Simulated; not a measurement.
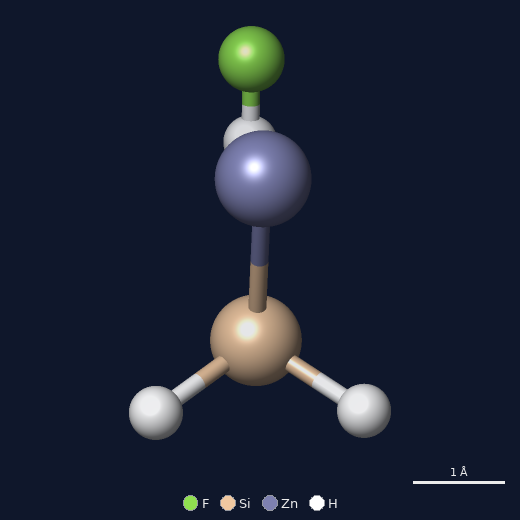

Rendered structure (ball-and-stick style).

The computed structure is the end point of a PBE-D4/def2-SVP optimisation. No frequency run is at hand to confirm it as a minimum.

Description:

Formula FH3SiZn. Judged by distances it falls into 2 fragments: HF, H2SiZn. The point group is Cs. Coordination: 1 Si trigonal pyramidal.

The calculation behind this (6 atoms in its input) took 35 s (wall time) on 2 threads of Arm Neoverse V2. The host was shared with other jobs. The program was a development build.
